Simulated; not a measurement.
# H-type MoS2 bilayer (3R stacking) in a perpendicular field

Wanted: the out-of-plane response of the H-type MoS2 bilayer (3R stacking). A positive field points along +c.

Method: plane-wave DFT, PBEsol-D3(BJ), built-in PAW (set soft_1); PAW set soft_1, in the first sound run; inputs show where later runs differ.

### Step 1. Set-up

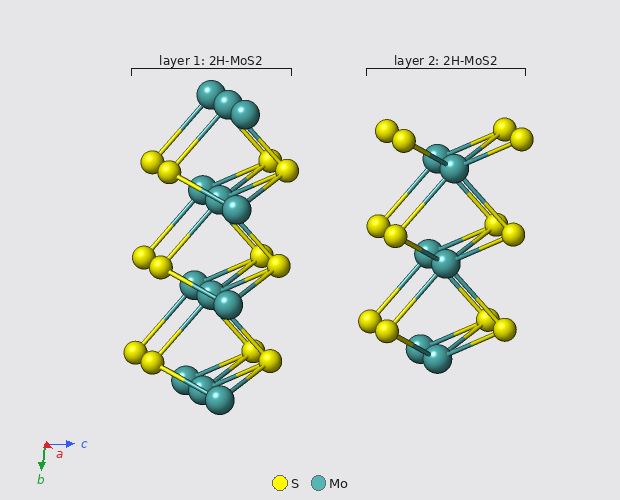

The cell as given, from the side, with the c axis across the page (sulfur yellow, molybdenum teal). 2×3×1 cells are drawn. Bonds to atoms that aren't drawn are left out. Some periodic images of atoms are drawn too.

The cell holds 6 atoms: 4 S and 2 Mo. Cell: a = 3.180 Å, b = 3.180 Å, c = 50.025 Å, α = 90.0°, β = 90.0°, γ = 120.0°. Regions: layer 1: 2H-MoS2, 3 atoms (2 S and 1 Mo); layer 2: 2H-MoS2, 3 atoms (2 S and 1 Mo). Vacuum lies along c.

### Step 2. Relaxation

The starting cell is a guess, so the in-plane lattice and the atoms are relaxed first, with the slab cut off from its images along the normal.

input.yaml

```yaml
crystal:
  lattice:
    - [3.18, 0.0, 0.0]
    - [-1.59, 2.753960784, 0.0]
    - [0.0, 0.0, 50.0251954735]
  atoms:
    - { symbol: S, position: [0.3333333333, 0.6666666667, 0.4047960195] }
    - { symbol: Mo, position: [0.0, 0.0, 0.4374055646] }
    - { symbol: S, position: [0.3333333333, 0.6666666667, 0.4700151097] }
    - { symbol: S, position: [0.6666666667, 0.3333333333, 0.5299848903] }
    - { symbol: Mo, position: [0.3333333333, 0.6666666667, 0.5625944354] }
    - { symbol: S, position: [0.6666666667, 0.3333333333, 0.5952039805] }
  periodic: [true, true, false]
kpoints:
  mp_grid: { grid: [12, 12, 1] }
hamiltonian:
  xc: pbesol
  dispersion: d3bj
  pseudopotentials: { kind: paw, paw: { folder: soft_1 }, xc_functional: pbe }
scf:
  occupations: { method: fermi_dirac, width: 0.05 }
  convergence: { dr2_threshold: 1.0e-09 }
relax:
  f_tol: 0.004
  max_steps: 90
  cell: {}
output:
  write_potential: true
  write_density: true
  volumetric_format: npy
```

On the command line:

```bash
$ dft run input.yaml --threads 4 --pin off --max-ram 6144MiB --backend cpu --events-out ev --progress --plain --runs-dir out
```

Numbers of over 12 decimals in the logs are rounded to 6 here.

The program printed:

```text
Warning: relax.cell: scf.convergence.dr2_threshold = 1e-9 eV is looser than the 1.57383960415e-10 eV advised for a relaxation that steers and ends on the stress (1e-10 eV for each atom of the cell: 6, times the square of relax.cell.stress_2d_tol = 0.05 N/m over 19.5 Å (the atoms' height at the walk's start and 5 Å past either face), 2.561e-2 GPa, over a crystal's default 0.05). What an SCF threshold leaves in a stress goes as its square root, and in the free energy as the threshold itself, and one threshold admits the most on a small cell: [figures from the program's tests cut] Set scf.convergence.dr2_threshold to 1.57383960415e-10 eV or tighter. [rest of the remark cut]
Engine: dft, x86_64-unknown-linux-gnu
Pseudopotentials: kind: paw
Pseudopotential: S, paw, valence charge 6, recommended cutoff 420 eV (normal), soft_1/S.paw
Pseudopotential: Mo, paw, valence charge 14, recommended cutoff 420 eV (normal), soft_1/Mo.paw
Functional definition: PBEsol
  exchange = pbesol_x
  correlation = pbesol_c
Crystal: 6 atoms, lattice volume = 438.100 Å³
Basis set: ecut = 420 eV, 8603 PW (Γ), exchange–correlation on 48×48×720 points (8 copies of the dense FFT grid, shifted against one another)
Bands: 32, of which v1, the nominal top of the filled ones, is band 26 counted from 1 (25 counted from 0)
Symmetry: 6 space group operations
Space group: P3m1 (ITA 156), of the structure as read, at distance tolerance 7.6e-5 Å
k-points: 19 of 144 (time reversal used)
Non-local potential: S, projectors of the file, l = 0: 2, l = 1: 2, l = 2: 1
Non-local potential: Mo, projectors of the file, l = 0: 3, l = 1: 2, l = 2: 2, l = 3: 1
PAW form: soft (Blöchl's): semilocal exchange-correlation on the pseudo side does not see the compensation charge
PAW frozen core: S, regenerated for the run's functional, and the local potential with it (the file was generated under x = pbe(κ = 0.804, μ = 0.219515), c = pbe(β = 0.066725))
PAW frozen core: Mo, regenerated for the run's functional, and the local potential with it (the file was generated under x = pbe(κ = 0.804, μ = 0.219515), c = pbe(β = 0.066725))
PAW one-centre angular grid: S, 110 points (default); XC on 64 Gauss nodes
PAW one-centre angular grid: Mo, 590 points (default); XC on 64 Gauss nodes
Initial density: superposition of atomic densities (neutral atoms: chi_scale 0, normalization atom)
Initial wavefunctions: pseudopotential atomic-orbital guess
Functional: x = pbesol(κ = 0.804, μ = 0.123457), c = pbesol(β = 0.046)
SCF iter   1: F=—  HF=-13344.967799 eV  |F-HF|=—  |Δ(HF+E_count)|=         —  Δρ=4.44e-2  dr2=1.39e1  ethr=3.10e-3  ⟨swp⟩=17.5  Hψ=5036  notcnv=0
preconditioner: auto → Resta (q_TF=auto, 1.913 Å⁻¹)  ε∞=2.6  [insulator: Δε(μ)=1.249 eV  Ē_g=8.361 eV  σ=0.050 eV  W_gap=1.00  n_scr=30 (ndim 8)  ℏωp=10.6 eV  f_vac=0.730  D(μ)=0.00/eV (n_scr^D=0)  ε∞_Penn≈2.6  vacuum switching on, ρ_ref=5.1e-3 e/Å³]
SCF iter   2: F=—  HF=-13343.923353 eV  |F-HF|=—  |Δ(HF+E_count)|=    1.04e0  Δρ=3.52e-2  dr2=1.68e1  ethr=3.10e-3  ⟨swp⟩=4.8  Hψ=2046  notcnv=0  defer=14
SCF iter   3: F=—  HF=-13342.018140 eV  |F-HF|=—  |Δ(HF+E_count)|=    1.91e0  Δρ=1.23e-2  dr2=6.57e-1  ethr=3.10e-3  ⟨swp⟩=5.0  Hψ=1861  notcnv=0  defer=6
SCF iter   4: F=—  HF=-13341.855584 eV  |F-HF|=—  |Δ(HF+E_count)|=   1.63e-1  Δρ=2.83e-3  dr2=4.78e-2  ethr=1.26e-3  ⟨swp⟩=3.6  Hψ=1446  notcnv=0  defer=7
SCF iter   5: F=—  HF=-13341.854113 eV  |F-HF|=—  |Δ(HF+E_count)|=   1.47e-3  Δρ=8.27e-4  dr2=1.20e-2  ethr=9.19e-5  ⟨swp⟩=4.4  Hψ=1635  notcnv=0  defer=6
SCF iter   6: F=—  HF=-13341.853651 eV  |F-HF|=—  |Δ(HF+E_count)|=   4.62e-4  Δρ=5.27e-4  dr2=4.97e-3  ethr=2.31e-5  ⟨swp⟩=3.6  Hψ=1066  notcnv=0  defer=6
SCF iter   7: F=—  HF=-13341.853326 eV  |F-HF|=—  |Δ(HF+E_count)|=   3.25e-4  Δρ=2.00e-4  dr2=7.03e-4  ethr=9.56e-6  ⟨swp⟩=2.2  Hψ=762  notcnv=0  defer=5
SCF iter   8: F=—  HF=-13341.853364 eV  |F-HF|=—  |Δ(HF+E_count)|=   3.75e-5  Δρ=1.27e-4  dr2=2.38e-4  ethr=1.35e-6  ⟨swp⟩=3.3  Hψ=1122  notcnv=0  defer=5
SCF iter   9: F=—  HF=-13341.853346 eV  |F-HF|=—  |Δ(HF+E_count)|=   1.77e-5  Δρ=6.45e-5  dr2=3.67e-5  ethr=4.57e-7  ⟨swp⟩=2.5  Hψ=937  notcnv=0  defer=5
SCF iter  10: F=—  HF=-13341.853354 eV  |F-HF|=—  |Δ(HF+E_count)|=   7.94e-6  Δρ=4.36e-5  dr2=6.66e-5  ethr=7.05e-8  ⟨swp⟩=3.3  Hψ=1238  notcnv=0  defer=5
SCF iter  11: F=—  HF=-13341.853349 eV  |F-HF|=—  |Δ(HF+E_count)|=   4.72e-6  Δρ=2.12e-5  dr2=7.12e-6  ethr=7.05e-8  ⟨swp⟩=2.4  Hψ=795  notcnv=0  defer=5
SCF iter  12: F=—  HF=-13341.853348 eV  |F-HF|=—  |Δ(HF+E_count)|=   1.59e-6  Δρ=4.48e-6  dr2=2.76e-7  ethr=1.37e-8  ⟨swp⟩=3.0  Hψ=1055  notcnv=0  defer=5
SCF iter  13: F=—  HF=-13341.853219 eV  |F-HF|=—  |Δ(HF+E_count)|=   1.29e-4  Δρ=1.39e-6  dr2=1.25e-8  ethr=5.30e-10  ⟨swp⟩=3.3  Hψ=1292  notcnv=0  defer=5
SCF iter  14: F=—  HF=-13341.853219 eV  |F-HF|=—  |Δ(HF+E_count)|=   4.00e-9  Δρ=1.12e-6  dr2=3.41e-8  ethr=2.41e-11  ⟨swp⟩=3.6  Hψ=1435  notcnv=0  defer=5
SCF iter  15: F=—  HF=-13341.853219 eV  |F-HF|=—  |Δ(HF+E_count)|=   1.95e-9  Δρ=4.62e-7  dr2=7.13e-9  ethr=2.41e-11  ⟨swp⟩=2.9  Hψ=998  notcnv=0  defer=5
SCF iter  16: F=-13341.853219 eV  HF=-13341.853219 eV  |F-HF|=5.68e-10  |Δ(HF+E_count)|=  4.91e-10  Δρ=1.53e-7  dr2=6.33e-10  ethr=1.92e-12  ⟨swp⟩=11.2  Hψ=5301  notcnv=0
SCF 1 converged in 16 iterations: F = -13341.853219 eV  dr2 = 6.33e-10
  greatest PAW one-centre occupation: 0.999 electrons in one spin orbital (limit 2), on the Mo atom at site 4 (counted from 0), in its partial waves of l = 0
relax step   1: F+E_penalty+E_count = -13341.85321881 eV  Δ(F+E_penalty+E_count) = +0.000e0 eV  max|allowed force component| = 1.559e0 eV/Å  Δτ_max = 0.0000 Å  P = -12.860 N/m  Ω = 438.100 Å³  fix = [c, alpha, beta]  reactions: c +0.000 N/m  (16 SCF iters, accepted)
Crystal: 6 atoms, lattice volume = 422.289 Å³
Basis set: ecut = 420 eV, 8171 PW (Γ), exchange–correlation on 48×48×720 points (8 copies of the dense FFT grid, shifted against one another)
Initial density: handed on by an earlier stage of this run
Initial wavefunctions: those handed on with the density
iter 1 solved again at ethr=5.39e-4 eV; its pass at ethr=3.10e-3 eV (dr2=2.80e-1 eV) is discarded
SCF iter   1: F=—  HF=-13342.248864 eV  |F-HF|=—  |Δ(HF+E_count)|=         —  Δρ=7.63e-3  dr2=2.92e-1  ethr=5.39e-4  ⟨swp⟩=2.5  Hψ=5581  notcnv=0
preconditioner: auto → Resta (q_TF=auto, 1.924 Å⁻¹)  ε∞=2.8  [insulator: Δε(μ)=1.126 eV  Ē_g=7.997 eV  σ=0.050 eV  W_gap=1.00  n_scr=30 (ndim 8)  ℏωp=10.8 eV  f_vac=0.743  D(μ)=0.00/eV (n_scr^D=0)  ε∞_Penn≈2.8  vacuum switching on, ρ_ref=4.6e-3 e/Å³]
[...]
SCF iter   8: F=—  HF=-13342.255512 eV  |F-HF|=—  |Δ(HF+E_count)|=   1.07e-5  Δρ=2.79e-5  dr2=4.84e-6  ethr=2.04e-7  ⟨swp⟩=2.9  Hψ=1041  notcnv=0  defer=10
SCF iter   9: F=—  HF=-13342.255393 eV  |F-HF|=—  |Δ(HF+E_count)|=   1.19e-4  Δρ=8.02e-6  dr2=7.97e-7  ethr=9.31e-9  ⟨swp⟩=3.5  Hψ=1404  notcnv=0  defer=10
SCF iter  10: F=—  HF=-13342.255393 eV  |F-HF|=—  |Δ(HF+E_count)|=   3.04e-8  Δρ=5.34e-6  dr2=2.80e-7  ethr=1.53e-9  ⟨swp⟩=3.1  Hψ=1089  notcnv=0  defer=10
SCF iter  11: F=—  HF=-13342.255393 eV  |F-HF|=—  |Δ(HF+E_count)|=   2.21e-9  Δρ=1.83e-6  dr2=1.66e-8  ethr=5.39e-10  ⟨swp⟩=3.1  Hψ=1169  notcnv=0  defer=10
SCF iter  12: F=—  HF=-13342.255393 eV  |F-HF|=—  |Δ(HF+E_count)|=   4.94e-9  Δρ=5.66e-7  dr2=4.04e-9  ethr=3.19e-11  ⟨swp⟩=3.5  Hψ=1415  notcnv=0  defer=10
SCF iter  13: F=-13342.255393 eV  HF=-13342.255393 eV  |F-HF|=4.37e-10  |Δ(HF+E_count)|=   1.30e-9  Δρ=1.99e-7  dr2=7.81e-10  ethr=1.92e-12  ⟨swp⟩=13.6  Hψ=5591  notcnv=0
SCF 3 converged in 13 iterations: F = -13342.255393 eV  dr2 = 7.81e-10
relax step   3: F+E_penalty+E_count = -13342.25539279 eV  Δ(F+E_penalty+E_count) = -6.727e-2 eV  max|allowed force component| = 2.426e-1 eV/Å  Δτ_max = 0.1920 Å  P = +0.967 N/m  Ω = 416.748 Å³  energy of the carried Pulay correction = +9.183e-4 eV  fix = [c, alpha, beta]  reactions: c +0.000 N/m  (13 SCF iters, accepted)
[...]
relax step   4: F+E_penalty+E_count = -13342.26338729 eV  Δ(F+E_penalty+E_count) = -7.995e-3 eV  max|allowed force component| = 8.636e-3 eV/Å  Δτ_max = 0.0148 Å  P = +0.332 N/m  Ω = 419.993 Å³  energy of the carried Pulay correction = +7.758e-4 eV  fix = [c, alpha, beta]  reactions: c +0.000 N/m  (12 SCF iters, accepted)
[...]
relax step   5: F+E_penalty+E_count = -13342.26354889 eV  Δ(F+E_penalty+E_count) = -1.616e-4 eV  max|allowed force component| = 5.257e-3 eV/Å  Δτ_max = 0.0097 Å  P = -0.027 N/m  Ω = 420.674 Å³  energy of the carried Pulay correction = +7.460e-4 eV  fix = [c, alpha, beta]  reactions: c -0.000 N/m  (11 SCF iters, accepted)
[...]
relax step   6: F+E_penalty+E_count = -13342.26356612 eV  Δ(F+E_penalty+E_count) = -1.723e-5 eV  max|allowed force component| = 4.813e-4 eV/Å  Δτ_max = 0.0032 Å  P = -0.001 N/m  Ω = 420.671 Å³  energy of the carried Pulay correction = +7.462e-4 eV  fix = [c, alpha, beta]  reactions: c -0.000 N/m  (9 SCF iters, accepted)
Initial wavefunctions: pseudopotential atomic-orbital guess (no wavefunctions were taken with the density)
iter 1 solved again at ethr=3.80e-7 eV; its pass at ethr=3.10e-3 eV (dr2=1.97e-4 eV) is discarded
SCF iter   1: F=—  HF=-13342.262908 eV  |F-HF|=—  |Δ(HF+E_count)|=         —  Δρ=2.41e-5  dr2=3.59e-7  ethr=3.80e-7  ⟨swp⟩=6.7  Hψ=8449  notcnv=0
preconditioner: auto → Resta (q_TF=auto, 1.926 Å⁻¹)  ε∞=2.9  [insulator: Δε(μ)=0.994 eV  Ē_g=7.956 eV  σ=0.050 eV  W_gap=1.00  n_scr=30 (ndim 8)  ℏωp=10.9 eV  f_vac=0.746  D(μ)=0.00/eV (n_scr^D=0)  ε∞_Penn≈2.9  vacuum switching on, ρ_ref=4.6e-3 e/Å³]
SCF iter   2: F=—  HF=-13342.262790 eV  |F-HF|=—  |Δ(HF+E_count)|=   1.18e-4  Δρ=1.21e-5  dr2=8.41e-8  ethr=6.90e-10  ⟨swp⟩=5.0  Hψ=2056  notcnv=0
SCF iter   3: F=—  HF=-13342.262790 eV  |F-HF|=—  |Δ(HF+E_count)|=   1.50e-7  Δρ=2.96e-6  dr2=1.68e-8  ethr=1.62e-10  ⟨swp⟩=3.6  Hψ=1378  notcnv=0
SCF iter   4: F=—  HF=-13342.262790 eV  |F-HF|=—  |Δ(HF+E_count)|=   1.19e-8  Δρ=1.17e-6  dr2=3.02e-8  ethr=3.22e-11  ⟨swp⟩=3.2  Hψ=1146  notcnv=0
SCF iter   5: F=-13342.262790 eV  HF=-13342.262790 eV  |F-HF|=3.73e-10  |Δ(HF+E_count)|=   2.76e-9  Δρ=3.54e-7  dr2=6.41e-10  ethr=1.92e-12  ⟨swp⟩=15.7  Hψ=6346  notcnv=0
SCF 7 converged in 5 iterations: F = -13342.262790 eV  dr2 = 6.41e-10
relax step   7: F+E_penalty+E_count = -13342.26279000 eV  Δ(F+E_penalty+E_count) = +7.761e-4 eV  max|allowed force component| = 4.671e-4 eV/Å  Δτ_max = 0.0000 Å  P = -0.001 N/m  Ω = 420.671 Å³  fix = [c, alpha, beta]  reactions: c -0.000 N/m  stress off target by 9.57e-4 N/m on what of the cell is left free  SCF on the basis re-selected at this cell (its energy is not comparable with the rows above)  (5 SCF iters)
basis re-selected at this cell: Δ(F+E_penalty+E_count) = +7.761e-4 eV, ΔP = -0.000 N/m vs the last step (what re-selecting the basis moved, of the pressure what is left beyond the Pulay correction that the steps carried, after the strain that the cell walked since its last selection, with what the two solves' SCF thresholds leave and, on support functions, any second-order correction that the steps lacked; it is no m [...]
WARN: The output density's exchange-correlation potential varies sharply where the density is thin. Do not read a vacuum level from v_tot or v_xc, or from such a field of the output density. On a cell that repeats whose density bears no net charge and no dipole along the vacuum's axis use v_es (v_loc + v_h of the components); under efield.dipole_correction with no amplitude use v_es + v_field, which holds any externa [...]
SCF converged after 5 iterations
Free energy (F): -13342.262790 eV
Harris-Foulkes:  -13342.262790 eV  (|F-HF|=3.73e-10)
Internal energy: -13342.262788 eV  (E = F + TS)
E sigma→0 (E₀):  -13342.262789 eV
Entropy (-TS):   -0.000002 eV (-0.000 meV/atom)
Fermi energy:    -4.774597 eV
--- Per-component energies (eV) ---
  E_band       = -1154.530287
  E_kinetic    = 1273.146801
  E_local      = -262125.623021  (includes V_loc(G=0)·N_el)
  E_nonlocal   = 438.530662
  E_hartree    = 130196.028913
  E_xc         = -705.402801
  E_vxc        = -772.659269  (∫ρ·V_xc dr)
  E_paw        = -8677.485484  (= ΣΔE_a)
  E_vpaw       = -359.984406  (= ΣTr[D̂ρ^β])
  E_aug_tail   = 0.000081  (compensation charges beyond the density's cutoff)
  E_ewald      = 126259.816434
  E_disp       = -1.940771  (pairwise vdW)
  E_core_change = 0.666397  (= ΣΔE_core)
  E_smearing   = -0.000002  (= −TS)
  E_closure    = 0.000000  (closes the sum)
  Σ components = -13342.262790   (vs F -13342.262790, Δ=0.00e0)
--- Forces (eV/Å), atoms counted from 1 ---
  atom   1  S      0.00000000    -0.00000000    -0.00017429
  atom   2  Mo    -0.00000000     0.00000000     0.00046667
  atom   3  S      0.00000000    -0.00000000     0.00011812
  atom   4  S      0.00000000    -0.00000000    -0.00032489
  atom   5  Mo     0.00000000     0.00000000     0.00003480
  atom   6  S      0.00000000    -0.00000000    -0.00012302
  max |Σ_I F_I| component: 2.61e-6 eV/Å
--- 2D stress c σ (N/m, compression-positive) ---
       -0.000957      -0.000000      -0.000000
        0.000000      -0.000957      -0.000000
       -0.000000      -0.000000      -0.000000
  P = ½ c Tr σ = -0.0010 N/m
--- Band table (eV; the first three rows and the last of 19) ---
  k-point 0: bands = [... 22 lower, -7.3250, -7.1939, -6.3160, -5.2212, -3.1083, -3.1083, -2.9711, -2.9711, ... 2 higher]
  k-point 1: bands = [... 22 lower, -7.2709, -6.8392, -6.3204, -5.4184, -3.2081, -3.1259, -3.0510, -3.0441, ... 2 higher]
  k-point 2: bands = [... 22 lower, -7.2858, -6.7878, -6.4472, -6.0020, -3.6694, -3.4006, -3.3117, -3.2271, ... 2 higher]
  k-point 18: bands = [... 22 lower, -8.2939, -8.0271, -6.0085, -5.8764, -4.1064, -4.0039, -3.0629, -3.0041, ... 2 higher]
  the weakly bound empty levels are not read free of the cell's end (no_gap_told)
--- Relaxed structure (6 steps of the walk, 6 accepted, 1 SCFs on fresh bases) ---
  F+E_penalty+E_count = -13342.26279000 eV   max|allowed force component| = 4.671e-4 eV/Å   (the final SCF, on the basis selected at the relaxed cell)
  cell:  # Å, volume = 420.6709 Å³
    - [3.116101, 0, 0]
    - [-1.558050, 2.698622, 0]
    - [0, 0, 50.0251954735]
  atoms:
    - { symbol: S, position: [0.333333, 0.666667, 0.410678] }
    - { symbol: Mo, position: [-1.850371707681668e-17, -2.467162276908891e-17, 0.441948] }
    - { symbol: S, position: [0.333333, 0.666667, 0.473125] }
    - { symbol: S, position: [0.666667, 0.333333, 0.526856] }
    - { symbol: Mo, position: [0.333333, 0.666667, 0.558077] }
    - { symbol: S, position: [0.666667, 0.333333, 0.589315] }
```

It took 46 s on 4 threads of Intel Xeon Platinum 8375C at 2.90GHz (Ice Lake), shared host; peak memory 0.85 GiB.

The steps of the relaxation:

| step | energy less that of the first step (eV) | largest force component (eV/Å) | volume (Å³) |
| --- | --- | --- | --- |
| 1 | 0.0000 | 1.5592 | 438.10 |
| 2 | -0.3349 | 0.7896 | 422.29 |
| 3 | -0.4022 | 0.2426 | 416.75 |
| 4 | -0.4102 | 0.0086 | 419.99 |
| 5 | -0.4103 | 0.0053 | 420.67 |
| 6 | -0.4103 | 0.0005 | 420.67 |
| 7* | -0.4096 | 0.0005 | 420.67 |

Relaxation steps marked * repeat the geometry before them on a plane-wave basis chosen anew for their cell, so energy and pressure can jump there.

Forces are held to the 6 operations that the run works with; a distortion that breaks them can't arise in this run.

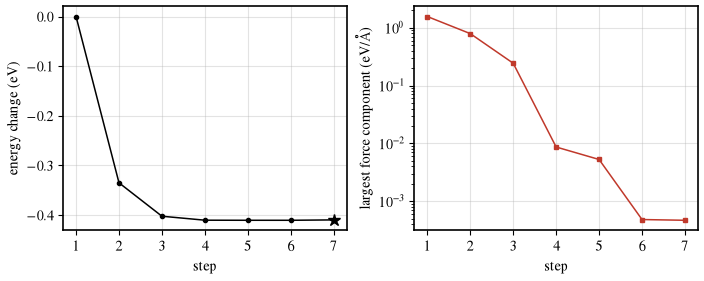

Energy and largest force along the relaxation. Stars mark steps on a basis chosen anew.

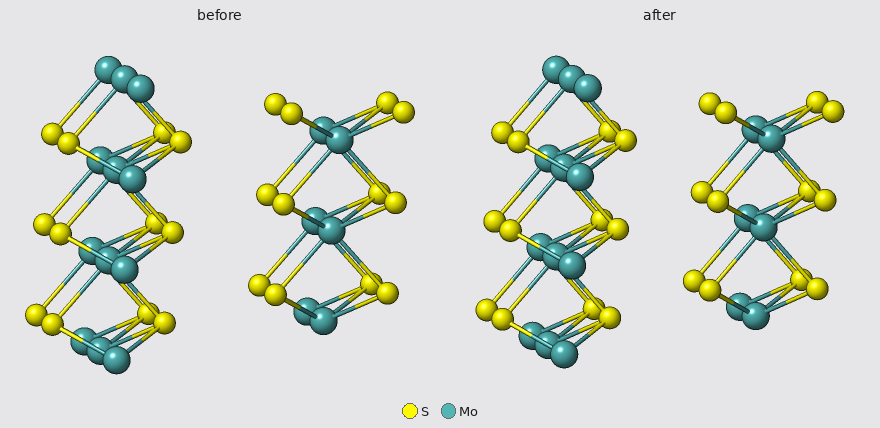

Before and after, at one scale. Bonds to atoms that aren't drawn are left out.

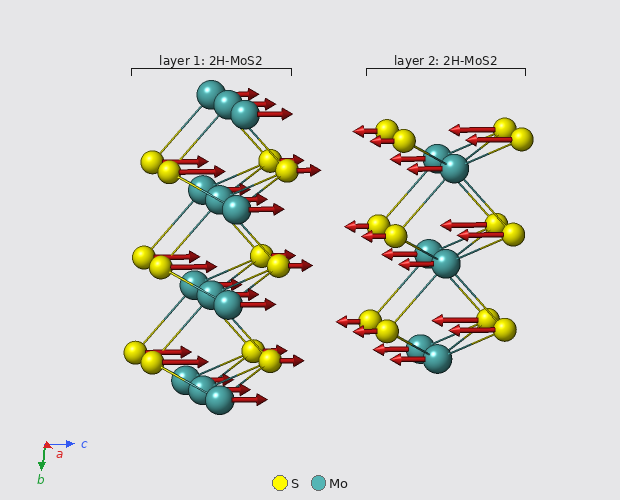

Displacements in the relaxation, exaggerated, measured against the changing cell; the longest in the cell stands for 0.29 Å. Bonds to atoms that aren't drawn are left out. 2×3×1 cells are drawn. Some periodic images of atoms are drawn too.

| cell as run | before | after | change |
| --- | --- | --- | --- |
| a (Å) | 3.180 | 3.116 | -2.0 % |
| b (Å) | 3.180 | 3.116 | -2.0 % |

The atoms that moved most (Å, along periodic axes as changes of fractional coordinates times the final cell, across vacuum about the mean position):

| atom | dx | dy | dz | length |
| --- | --- | --- | --- | --- |
| S6 | 0.000 | 0.000 | -0.295 | 0.295 |
| S1 | 0.000 | 0.000 | 0.294 | 0.294 |
| Mo2 | 0.000 | 0.000 | 0.227 | 0.227 |
| Mo5 | 0.000 | 0.000 | -0.226 | 0.226 |
| S4 | 0.000 | 0.000 | -0.157 | 0.157 |
| S3 | 0.000 | 0.000 | 0.156 | 0.156 |

The relaxed structure:

```xyz
6
Lattice="3.1161 0.0000 0.0000 -1.5581 2.6986 0.0000 0.0000 0.0000 50.0252" Properties=species:S:1:pos:R:3
S     0.0000    1.7991   20.5443
Mo    0.0000    0.0000   22.1085
S     0.0000    1.7991   23.6682
S     1.5581    0.8995   26.3561
Mo    0.0000    1.7991   27.9179
S     1.5581    0.8995   29.4806
```

The lattice constant a goes from 3.180 to 3.116 Å.

[end of part 1 of 4]

[Logs are printed without paths, hosts, clocks, repeated set-up lines and the standing remarks that a program may print on its own settings, such as how far it seeks lower states.]

[Hosts, paths, dates, database ids (printed as entryN), source tags and the programs' standing remarks are cut or masked in the printed files.]

[Maps of the electrostatic potential energy from the program leave out the sawtooth potential of an applied field or a dipole correction, so their vacuum need not be flat; planar profiles and work functions include it.]
